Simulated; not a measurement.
## Molecular dynamics, with input and output: GeH₅ClO (part 1 of 3)

- system: GeH₅ClO
- method: RHF/def2-SVP

It belongs to a series of runs on one base structure; here: dynamics from the highest image of the converged band. Figures and captions count atoms from 1; the log counts them from 0 in places.

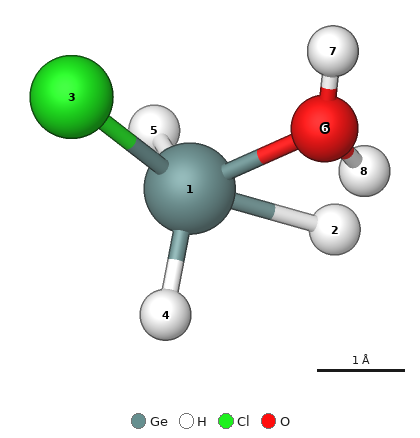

**Figure 1.** The structure as given in the input (ball-and-stick view, seen at a tilt; atoms are numbered from 1 in the order of the input). Sticks mark near contacts. Bond lengths as drawn: Cl–Ge 2.23 Å, Ge–H 1.51 to 1.93 Å, Ge–O 1.91 Å and H–O 0.95 to 1.14 Å.

Input:
```yaml
crystal:
  periodic: [false, false, false]
  atoms:
    - { symbol: Ge, position_ang: [0.159341, 0.199426, -0.05894] }
    - { symbol: H, position_ang: [-0.677269, 0.505344, 1.654085] }
    - { symbol: Cl, position_ang: [1.79784, 0.169041, -1.570795] }
    - { symbol: H, position_ang: [-0.892894, 1.036166, -0.750749] }
    - { symbol: H, position_ang: [0.013047, -1.286247, 0.197201] }
    - { symbol: O, position_ang: [1.235785, 1.188475, 1.17443] }
    - { symbol: H, position_ang: [2.161718, 1.040314, 1.338767] }
    - { symbol: H, position_ang: [0.33323, 0.936279, 1.814801] }
basis:
  gaussian: { orbitals: def2-SVP }
hamiltonian:
  xc: hf
md:
  timestep: 0.5
  n_steps: 128
  ensemble: nve
  temperature: 300.0
  initial_velocities: maxwell_boltzmann
  seed: 9233
```

Launch command:
```bash
dft run input.yaml --threads 1 --pin off --max-ram 2048MiB --backend cpu --events-out ev --progress --plain --runs-dir out
```

The program's output:
```
Engine: dft, x86_64-unknown-linux-gnu
Functional definition: HF
  exchange = exact_x
  correlation = 0
926 factors; integrals over basis functions are off by at most 3.2e-4 eV
mean field evaluation 1: about -71077.1351 eV, gradient 2.9e1 eV
mean field evaluation 2: about -71077.1670 eV, gradient 2.9e1 eV
mean field evaluation 4: about -71079.1268 eV, gradient 2.6e0 eV
mean field evaluation 8: about -71079.1502 eV, gradient 9.0e-5 eV
mean field -71079.15018708 eV, -2612.1105901967 hartree, gradient 2.0e-5 eV, S^2 0.000000; 0 other end points of the search recorded, 0 dependent functions left out
the calculation of the forces begins
reference -71079.15018708 eV, -2612.1105901967 hartree; 31, 31 occupied and 58, 58 virtual orbitals, 926 factors
md step     0: t =     0.00 fs  T =   300.0 K  F+E_penalty+E_count = -71079.15018708 eV  E_kin = 0.232668 eV  conserved = -71078.91751908 eV  (33 SCF iters)
these checks for a lower state are left out or cut short: starts, cluster_reference, orbital_swaps, neighbouring_geometries, increment
926 factors; integrals over basis functions are off by at most 3.2e-4 eV
mean field evaluation 16: about -71079.1463 eV, gradient 2.1e-3 eV
mean field -71079.14632052 eV, -2612.1104481033 hartree, gradient 3.1e-5 eV, S^2 0.000000; 0 other end points of the search recorded, 0 dependent functions left out
the calculation of the forces begins
reference -71079.14632052 eV, -2612.1104481033 hartree; 31, 31 occupied and 58, 58 virtual orbitals, 926 factors
md step     1: t =     0.50 fs  T =   295.1 K  F+E_penalty+E_count = -71079.14632052 eV  E_kin = 0.228887 eV  conserved = -71078.91743347 eV  (35 SCF iters)
[... from here on the SCF iterations and repeated set-up lines of each step are left out, up to the last step ...]
md step     2: t =     1.00 fs  T =   282.7 K  F+E_penalty+E_count = -71079.13642516 eV  E_kin = 0.219214 eV  conserved = -71078.91721161 eV  (34 SCF iters)
md step     3: t =     1.50 fs  T =   266.9 K  F+E_penalty+E_count = -71079.12398821 eV  E_kin = 0.207017 eV  conserved = -71078.91697119 eV  (35 SCF iters)
md step     4: t =     2.00 fs  T =   252.7 K  F+E_penalty+E_count = -71079.11281658 eV  E_kin = 0.196004 eV  conserved = -71078.91681273 eV  (35 SCF iters)
md step     5: t =     2.50 fs  T =   243.2 K  F+E_penalty+E_count = -71079.10543565 eV  E_kin = 0.188646 eV  conserved = -71078.91678950 eV  (34 SCF iters)
md step     6: t =     3.00 fs  T =   239.0 K  F+E_penalty+E_count = -71079.10222264 eV  E_kin = 0.185322 eV  conserved = -71078.91690027 eV  (34 SCF iters)
md step     7: t =     3.50 fs  T =   237.7 K  F+E_penalty+E_count = -71079.10143120 eV  E_kin = 0.184341 eV  conserved = -71078.91708980 eV  (34 SCF iters)
md step     8: t =     4.00 fs  T =   235.8 K  F+E_penalty+E_count = -71079.10009979 eV  E_kin = 0.182843 eV  conserved = -71078.91725722 eV  (34 SCF iters)
md step     9: t =     4.50 fs  T =   230.0 K  F+E_penalty+E_count = -71079.09567104 eV  E_kin = 0.178385 eV  conserved = -71078.91728596 eV  (34 SCF iters)
md step    10: t =     5.00 fs  T =   220.1 K  F+E_penalty+E_count = -71079.08779733 eV  E_kin = 0.170690 eV  conserved = -71078.91710689 eV  (34 SCF iters)
md step    11: t =     5.50 fs  T =   209.6 K  F+E_penalty+E_count = -71079.07934038 eV  E_kin = 0.162570 eV  conserved = -71078.91677050 eV  (34 SCF iters)
md step    12: t =     6.00 fs  T =   205.1 K  F+E_penalty+E_count = -71079.07553126 eV  E_kin = 0.159078 eV  conserved = -71078.91645295 eV  (34 SCF iters)
md step    13: t =     6.50 fs  T =   212.7 K  F+E_penalty+E_count = -71079.08128956 eV  E_kin = 0.164945 eV  conserved = -71078.91634489 eV  (34 SCF iters)
md step    14: t =     7.00 fs  T =   234.5 K  F+E_penalty+E_count = -71079.09839460 eV  E_kin = 0.181899 eV  conserved = -71078.91649561 eV  (34 SCF iters)
md step    15: t =     7.50 fs  T =   268.2 K  F+E_penalty+E_count = -71079.12475549 eV  E_kin = 0.207979 eV  conserved = -71078.91677656 eV  (34 SCF iters)
md step    16: t =     8.00 fs  T =   308.6 K  F+E_penalty+E_count = -71079.15631504 eV  E_kin = 0.239314 eV  conserved = -71078.91700057 eV  (33 SCF iters)
md step    17: t =     8.50 fs  T =   351.8 K  F+E_penalty+E_count = -71079.18987820 eV  E_kin = 0.272817 eV  conserved = -71078.91706102 eV  (33 SCF iters)
md step    18: t =     9.00 fs  T =   396.9 K  F+E_penalty+E_count = -71079.22479791 eV  E_kin = 0.307828 eV  conserved = -71078.91696993 eV  (33 SCF iters)
md step    19: t =     9.50 fs  T =   446.2 K  F+E_penalty+E_count = -71079.26284840 eV  E_kin = 0.346036 eV  conserved = -71078.91681218 eV  (33 SCF iters)
md step    20: t =    10.00 fs  T =   503.1 K  F+E_penalty+E_count = -71079.30686614 eV  E_kin = 0.390164 eV  conserved = -71078.91670254 eV  (33 SCF iters)
md step    21: t =    10.50 fs  T =   570.1 K  F+E_penalty+E_count = -71079.35889373 eV  E_kin = 0.442136 eV  conserved = -71078.91675762 eV  (33 SCF iters)
md step    22: t =    11.00 fs  T =   646.4 K  F+E_penalty+E_count = -71079.41834853 eV  E_kin = 0.501287 eV  conserved = -71078.91706180 eV  (33 SCF iters)
md step    23: t =    11.50 fs  T =   726.2 K  F+E_penalty+E_count = -71079.48083478 eV  E_kin = 0.563231 eV  conserved = -71078.91760334 eV  (33 SCF iters)
md step    24: t =    12.00 fs  T =   799.8 K  F+E_penalty+E_count = -71079.53850241 eV  E_kin = 0.620270 eV  conserved = -71078.91823267 eV  (33 SCF iters)
md step    25: t =    12.50 fs  T =   855.8 K  F+E_penalty+E_count = -71079.58244883 eV  E_kin = 0.663740 eV  conserved = -71078.91870861 eV  (33 SCF iters)
md step    26: t =    13.00 fs  T =   886.5 K  F+E_penalty+E_count = -71079.60637246 eV  E_kin = 0.687541 eV  conserved = -71078.91883126 eV  (33 SCF iters)
md step    27: t =    13.50 fs  T =   890.8 K  F+E_penalty+E_count = -71079.60947532 eV  E_kin = 0.690898 eV  conserved = -71078.91857721 eV  (33 SCF iters)
md step    28: t =    14.00 fs  T =   874.9 K  F+E_penalty+E_count = -71079.59666314 eV  E_kin = 0.678537 eV  conserved = -71078.91812612 eV  (33 SCF iters)
md step    29: t =    14.50 fs  T =   848.4 K  F+E_penalty+E_count = -71079.57572692 eV  E_kin = 0.657994 eV  conserved = -71078.91773328 eV  (34 SCF iters)
md step    30: t =    15.00 fs  T =   819.9 K  F+E_penalty+E_count = -71079.55343037 eV  E_kin = 0.635887 eV  conserved = -71078.91754307 eV  (34 SCF iters)
md step    31: t =    15.50 fs  T =   794.0 K  F+E_penalty+E_count = -71079.53328636 eV  E_kin = 0.615783 eV  conserved = -71078.91750321 eV  (33 SCF iters)
md step    32: t =    16.00 fs  T =   772.0 K  F+E_penalty+E_count = -71079.51623411 eV  E_kin = 0.598768 eV  conserved = -71078.91746569 eV  (34 SCF iters)
md step    33: t =    16.50 fs  T =   755.0 K  F+E_penalty+E_count = -71079.50286778 eV  E_kin = 0.585538 eV  conserved = -71078.91733003 eV  (32 SCF iters)
md step    34: t =    17.00 fs  T =   745.3 K  F+E_penalty+E_count = -71079.49509932 eV  E_kin = 0.578003 eV  conserved = -71078.91709625 eV  (33 SCF iters)
md step    35: t =    17.50 fs  T =   747.2 K  F+E_penalty+E_count = -71079.49635178 eV  E_kin = 0.579525 eV  conserved = -71078.91682645 eV  (34 SCF iters)
md step    36: t =    18.00 fs  T =   766.0 K  F+E_penalty+E_count = -71079.51071199 eV  E_kin = 0.594113 eV  conserved = -71078.91659940 eV  (34 SCF iters)
md step    37: t =    18.50 fs  T =   806.1 K  F+E_penalty+E_count = -71079.54167155 eV  E_kin = 0.625167 eV  conserved = -71078.91650430 eV  (33 SCF iters)
md step    38: t =    19.00 fs  T =   869.0 K  F+E_penalty+E_count = -71079.59063159 eV  E_kin = 0.673994 eV  conserved = -71078.91663768 eV  (34 SCF iters)
md step    39: t =    19.50 fs  T =   951.9 K  F+E_penalty+E_count = -71079.65532824 eV  E_kin = 0.738273 eV  conserved = -71078.91705537 eV  (33 SCF iters)
md step    40: t =    20.00 fs  T =  1046.1 K  F+E_penalty+E_count = -71079.72897438 eV  E_kin = 0.811281 eV  conserved = -71078.91769346 eV  (34 SCF iters)
md step    41: t =    20.50 fs  T =  1138.4 K  F+E_penalty+E_count = -71079.80127259 eV  E_kin = 0.882924 eV  conserved = -71078.91834888 eV  (34 SCF iters)
md step    42: t =    21.00 fs  T =  1215.6 K  F+E_penalty+E_count = -71079.86153046 eV  E_kin = 0.942755 eV  conserved = -71078.91877527 eV  (33 SCF iters)
md step    43: t =    21.50 fs  T =  1268.2 K  F+E_penalty+E_count = -71079.90243135 eV  E_kin = 0.983599 eV  conserved = -71078.91883253 eV  (33 SCF iters)
md step    44: t =    22.00 fs  T =  1294.1 K  F+E_penalty+E_count = -71079.92223854 eV  E_kin = 1.003665 eV  conserved = -71078.91857317 eV  (33 SCF iters)
md step    45: t =    22.50 fs  T =  1297.1 K  F+E_penalty+E_count = -71079.92416460 eV  E_kin = 1.005976 eV  conserved = -71078.91818855 eV  (33 SCF iters)
md step    46: t =    23.00 fs  T =  1283.9 K  F+E_penalty+E_count = -71079.91360213 eV  E_kin = 0.995728 eV  conserved = -71078.91787454 eV  (34 SCF iters)
md step    47: t =    23.50 fs  T =  1260.4 K  F+E_penalty+E_count = -71079.89522696 eV  E_kin = 0.977518 eV  conserved = -71078.91770926 eV  (35 SCF iters)
md step    48: t =    24.00 fs  T =  1230.2 K  F+E_penalty+E_count = -71079.87173749 eV  E_kin = 0.954094 eV  conserved = -71078.91764305 eV  (36 SCF iters)
md step    49: t =    24.50 fs  T =  1195.1 K  F+E_penalty+E_count = -71079.84445126 eV  E_kin = 0.926876 eV  conserved = -71078.91757525 eV  (35 SCF iters)
md step    50: t =    25.00 fs  T =  1157.0 K  F+E_penalty+E_count = -71079.81473752 eV  E_kin = 0.897312 eV  conserved = -71078.91742539 eV  (35 SCF iters)
md step    51: t =    25.50 fs  T =  1119.3 K  F+E_penalty+E_count = -71079.78522132 eV  E_kin = 0.868059 eV  conserved = -71078.91716251 eV  (35 SCF iters)
md step    52: t =    26.00 fs  T =  1087.5 K  F+E_penalty+E_count = -71079.76024432 eV  E_kin = 0.843430 eV  conserved = -71078.91681431 eV  (35 SCF iters)
md step    53: t =    26.50 fs  T =  1068.8 K  F+E_penalty+E_count = -71079.74536657 eV  E_kin = 0.828886 eV  conserved = -71078.91648050 eV  (36 SCF iters)
md step    54: t =    27.00 fs  T =  1069.5 K  F+E_penalty+E_count = -71079.74575477 eV  E_kin = 0.829439 eV  conserved = -71078.91631548 eV  (35 SCF iters)
md step    55: t =    27.50 fs  T =  1092.6 K  F+E_penalty+E_count = -71079.76381728 eV  E_kin = 0.847374 eV  conserved = -71078.91644292 eV  (35 SCF iters)
md step    56: t =    28.00 fs  T =  1135.4 K  F+E_penalty+E_count = -71079.79742544 eV  E_kin = 0.880584 eV  conserved = -71078.91684132 eV  (36 SCF iters)
md step    57: t =    28.50 fs  T =  1190.2 K  F+E_penalty+E_count = -71079.84038443 eV  E_kin = 0.923071 eV  conserved = -71078.91731360 eV  (35 SCF iters)
md step    58: t =    29.00 fs  T =  1248.0 K  F+E_penalty+E_count = -71079.88550646 eV  E_kin = 0.967903 eV  conserved = -71078.91760376 eV  (36 SCF iters)
md step    59: t =    29.50 fs  T =  1303.4 K  F+E_penalty+E_count = -71079.92848574 eV  E_kin = 1.010901 eV  conserved = -71078.91758461 eV  (34 SCF iters)
md step    60: t =    30.00 fs  T =  1356.9 K  F+E_penalty+E_count = -71079.96974776 eV  E_kin = 1.052376 eV  conserved = -71078.91737155 eV  (35 SCF iters)
md step    61: t =    30.50 fs  T =  1412.4 K  F+E_penalty+E_count = -71080.01263516 eV  E_kin = 1.095384 eV  conserved = -71078.91725100 eV  (36 SCF iters)
md step    62: t =    31.00 fs  T =  1472.1 K  F+E_penalty+E_count = -71080.05911239 eV  E_kin = 1.141673 eV  conserved = -71078.91743921 eV  (36 SCF iters)
md step    63: t =    31.50 fs  T =  1532.6 K  F+E_penalty+E_count = -71080.10651693 eV  E_kin = 1.188625 eV  conserved = -71078.91789208 eV  (35 SCF iters)
md step    64: t =    32.00 fs  T =  1585.7 K  F+E_penalty+E_count = -71080.14815128 eV  E_kin = 1.229800 eV  conserved = -71078.91835105 eV  (36 SCF iters)
md step    65: t =    32.50 fs  T =  1622.7 K  F+E_penalty+E_count = -71080.17707153 eV  E_kin = 1.258506 eV  conserved = -71078.91856550 eV  (36 SCF iters)
md step    66: t =    33.00 fs  T =  1639.4 K  F+E_penalty+E_count = -71080.18988555 eV  E_kin = 1.271431 eV  conserved = -71078.91845473 eV  (35 SCF iters)
md step    67: t =    33.50 fs  T =  1637.5 K  F+E_penalty+E_count = -71080.18810924 eV  E_kin = 1.270002 eV  conserved = -71078.91810717 eV  (36 SCF iters)
md step    68: t =    34.00 fs  T =  1623.7 K  F+E_penalty+E_count = -71080.17694451 eV  E_kin = 1.259252 eV  conserved = -71078.91769255 eV  (36 SCF iters)
md step    69: t =    34.50 fs  T =  1605.7 K  F+E_penalty+E_count = -71080.16272757 eV  E_kin = 1.245349 eV  conserved = -71078.91737811 eV  (36 SCF iters)
md step    70: t =    35.00 fs  T =  1589.9 K  F+E_penalty+E_count = -71080.15034972 eV  E_kin = 1.233078 eV  conserved = -71078.91727201 eV  (36 SCF iters)
md step    71: t =    35.50 fs  T =  1578.5 K  F+E_penalty+E_count = -71080.14157154 eV  E_kin = 1.224186 eV  conserved = -71078.91738565 eV  (35 SCF iters)
md step    72: t =    36.00 fs  T =  1569.5 K  F+E_penalty+E_count = -71080.13484480 eV  E_kin = 1.217226 eV  conserved = -71078.91761864 eV  (36 SCF iters)
md step    73: t =    36.50 fs  T =  1559.0 K  F+E_penalty+E_count = -71080.12686496 eV  E_kin = 1.209077 eV  conserved = -71078.91778841 eV  (36 SCF iters)
md step    74: t =    37.00 fs  T =  1544.2 K  F+E_penalty+E_count = -71080.11536595 eV  E_kin = 1.197650 eV  conserved = -71078.91771572 eV  (36 SCF iters)
md step    75: t =    37.50 fs  T =  1527.2 K  F+E_penalty+E_count = -71080.10181438 eV  E_kin = 1.184472 eV  conserved = -71078.91734222 eV  (35 SCF iters)
md step    76: t =    38.00 fs  T =  1515.5 K  F+E_penalty+E_count = -71080.09219886 eV  E_kin = 1.175385 eV  conserved = -71078.91681353 eV  (35 SCF iters)
md step    77: t =    38.50 fs  T =  1519.3 K  F+E_penalty+E_count = -71080.09471527 eV  E_kin = 1.178281 eV  conserved = -71078.91643417 eV  (35 SCF iters)
md step    78: t =    39.00 fs  T =  1545.6 K  F+E_penalty+E_count = -71080.11515367 eV  E_kin = 1.198692 eV  conserved = -71078.91646168 eV  (35 SCF iters)
md step    79: t =    39.50 fs  T =  1593.9 K  F+E_penalty+E_count = -71080.15306983 eV  E_kin = 1.236172 eV  conserved = -71078.91689828 eV  (35 SCF iters)
md step    80: t =    40.00 fs  T =  1655.9 K  F+E_penalty+E_count = -71080.20176740 eV  E_kin = 1.284269 eV  conserved = -71078.91749806 eV  (36 SCF iters)
md step    81: t =    40.50 fs  T =  1720.1 K  F+E_penalty+E_count = -71080.25201236 eV  E_kin = 1.334053 eV  conserved = -71078.91795905 eV  (35 SCF iters)
md step    82: t =    41.00 fs  T =  1777.3 K  F+E_penalty+E_count = -71080.29654044 eV  E_kin = 1.378408 eV  conserved = -71078.91813250 eV  (36 SCF iters)
md step    83: t =    41.50 fs  T =  1823.8 K  F+E_penalty+E_count = -71080.33247106 eV  E_kin = 1.414432 eV  conserved = -71078.91803860 eV  (36 SCF iters)
md step    84: t =    42.00 fs  T =  1861.0 K  F+E_penalty+E_count = -71080.36108142 eV  E_kin = 1.443278 eV  conserved = -71078.91780292 eV  (36 SCF iters)
md step    85: t =    42.50 fs  T =  1893.2 K  F+E_penalty+E_count = -71080.38585679 eV  E_kin = 1.468271 eV  conserved = -71078.91758598 eV  (36 SCF iters)
md step    86: t =    43.00 fs  T =  1924.3 K  F+E_penalty+E_count = -71080.40993807 eV  E_kin = 1.492404 eV  conserved = -71078.91753418 eV  (36 SCF iters)
md step    87: t =    43.50 fs  T =  1954.9 K  F+E_penalty+E_count = -71080.43383505 eV  E_kin = 1.516105 eV  conserved = -71078.91772972 eV  (35 SCF iters)
md step    88: t =    44.00 fs  T =  1980.7 K  F+E_penalty+E_count = -71080.45424867 eV  E_kin = 1.536116 eV  conserved = -71078.91813237 eV  (35 SCF iters)
md step    89: t =    44.50 fs  T =  1993.7 K  F+E_penalty+E_count = -71080.46480934 eV  E_kin = 1.546247 eV  conserved = -71078.91856233 eV  (36 SCF iters)
md step    90: t =    45.00 fs  T =  1985.9 K  F+E_penalty+E_count = -71080.45893714 eV  E_kin = 1.540173 eV  conserved = -71078.91876437 eV  (35 SCF iters)
md step    91: t =    45.50 fs  T =  1953.8 K  F+E_penalty+E_count = -71080.43384078 eV  E_kin = 1.515308 eV  conserved = -71078.91853320 eV  (35 SCF iters)
md step    92: t =    46.00 fs  T =  1902.6 K  F+E_penalty+E_count = -71080.39351122 eV  E_kin = 1.475618 eV  conserved = -71078.91789291 eV  (35 SCF iters)
md step    93: t =    46.50 fs  T =  1845.1 K  F+E_penalty+E_count = -71080.34815772 eV  E_kin = 1.431007 eV  conserved = -71078.91715092 eV  (35 SCF iters)
md step    94: t =    47.00 fs  T =  1795.8 K  F+E_penalty+E_count = -71080.30945140 eV  E_kin = 1.392752 eV  conserved = -71078.91669920 eV  (35 SCF iters)
md step    95: t =    47.50 fs  T =  1763.8 K  F+E_penalty+E_count = -71080.28464281 eV  E_kin = 1.367962 eV  conserved = -71078.91668060 eV  (35 SCF iters)
md step    96: t =    48.00 fs  T =  1750.3 K  F+E_penalty+E_count = -71080.27436568 eV  E_kin = 1.357474 eV  conserved = -71078.91689152 eV  (35 SCF iters)
md step    97: t =    48.50 fs  T =  1751.7 K  F+E_penalty+E_count = -71080.27555089 eV  E_kin = 1.358521 eV  conserved = -71078.91703019 eV  (35 SCF iters)
md step    98: t =    49.00 fs  T =  1765.2 K  F+E_penalty+E_count = -71080.28597090 eV  E_kin = 1.369001 eV  conserved = -71078.91696987 eV  (35 SCF iters)
md step    99: t =    49.50 fs  T =  1791.6 K  F+E_penalty+E_count = -71080.30632575 eV  E_kin = 1.389520 eV  conserved = -71078.91680611 eV  (35 SCF iters)
md step   100: t =    50.00 fs  T =  1833.8 K  F+E_penalty+E_count = -71080.33893933 eV  E_kin = 1.422205 eV  conserved = -71078.91673456 eV  (35 SCF iters)
md step   101: t =    50.50 fs  T =  1892.7 K  F+E_penalty+E_count = -71080.38478681 eV  E_kin = 1.467877 eV  conserved = -71078.91690971 eV  (35 SCF iters)
md step   102: t =    51.00 fs  T =  1964.6 K  F+E_penalty+E_count = -71080.44106152 eV  E_kin = 1.523703 eV  conserved = -71078.91735864 eV  (35 SCF iters)
md step   103: t =    51.50 fs  T =  2040.8 K  F+E_penalty+E_count = -71080.50070693 eV  E_kin = 1.582738 eV  conserved = -71078.91796857 eV  (34 SCF iters)
md step   104: t =    52.00 fs  T =  2108.9 K  F+E_penalty+E_count = -71080.55414885 eV  E_kin = 1.635606 eV  conserved = -71078.91854301 eV  (34 SCF iters)
md step   105: t =    52.50 fs  T =  2157.8 K  F+E_penalty+E_count = -71080.59238545 eV  E_kin = 1.673504 eV  conserved = -71078.91888139 eV  (34 SCF iters)
md step   106: t =    53.00 fs  T =  2180.7 K  F+E_penalty+E_count = -71080.61014742 eV  E_kin = 1.691293 eV  conserved = -71078.91885428 eV  (34 SCF iters)
md step   107: t =    53.50 fs  T =  2178.4 K  F+E_penalty+E_count = -71080.60790893 eV  E_kin = 1.689443 eV  conserved = -71078.91846612 eV  (33 SCF iters)
md step   108: t =    54.00 fs  T =  2158.2 K  F+E_penalty+E_count = -71080.59174087 eV  E_kin = 1.673849 eV  conserved = -71078.91789151 eV  (33 SCF iters)
md step   109: t =    54.50 fs  T =  2131.6 K  F+E_penalty+E_count = -71080.57056684 eV  E_kin = 1.653158 eV  conserved = -71078.91740850 eV  (33 SCF iters)
md step   110: t =    55.00 fs  T =  2107.8 K  F+E_penalty+E_count = -71080.55195479 eV  E_kin = 1.634745 eV  conserved = -71078.91721008 eV  (33 SCF iters)
md step   111: t =    55.50 fs  T =  2091.3 K  F+E_penalty+E_count = -71080.53921230 eV  E_kin = 1.621957 eV  conserved = -71078.91725534 eV  (33 SCF iters)
md step   112: t =    56.00 fs  T =  2081.8 K  F+E_penalty+E_count = -71080.53191229 eV  E_kin = 1.614582 eV  conserved = -71078.91733028 eV  (34 SCF iters)
md step   113: t =    56.50 fs  T =  2078.2 K  F+E_penalty+E_count = -71080.52901854 eV  E_kin = 1.611770 eV  conserved = -71078.91724863 eV  (33 SCF iters)
md step   114: t =    57.00 fs  T =  2082.0 K  F+E_penalty+E_count = -71080.53173108 eV  E_kin = 1.614746 eV  conserved = -71078.91698470 eV  (33 SCF iters)
md step   115: t =    57.50 fs  T =  2098.3 K  F+E_penalty+E_count = -71080.54400068 eV  E_kin = 1.627340 eV  conserved = -71078.91666065 eV  (34 SCF iters)
md step   116: t =    58.00 fs  T =  2133.0 K  F+E_penalty+E_count = -71080.57075001 eV  E_kin = 1.654292 eV  conserved = -71078.91645782 eV  (33 SCF iters)
md step   117: t =    58.50 fs  T =  2190.1 K  F+E_penalty+E_count = -71080.61509267 eV  E_kin = 1.698568 eV  conserved = -71078.91652461 eV  (34 SCF iters)
md step   118: t =    59.00 fs  T =  2268.2 K  F+E_penalty+E_count = -71080.67603832 eV  E_kin = 1.759101 eV  conserved = -71078.91693768 eV  (33 SCF iters)
md step   119: t =    59.50 fs  T =  2359.7 K  F+E_penalty+E_count = -71080.74761518 eV  E_kin = 1.830057 eV  conserved = -71078.91755782 eV  (34 SCF iters)
md step   120: t =    60.00 fs  T =  2452.5 K  F+E_penalty+E_count = -71080.82031774 eV  E_kin = 1.902096 eV  conserved = -71078.91822135 eV  (35 SCF iters)
md step   121: t =    60.50 fs  T =  2534.0 K  F+E_penalty+E_count = -71080.88397891 eV  E_kin = 1.965286 eV  conserved = -71078.91869244 eV  (33 SCF iters)
```

Cost: the run behind this (8 atoms in its input) took 5 min on one thread of Intel Xeon Platinum 8259CL (Skylake/Cascade Lake), with a peak memory of 0.2 GiB. The host was shared, and the program was a development build.
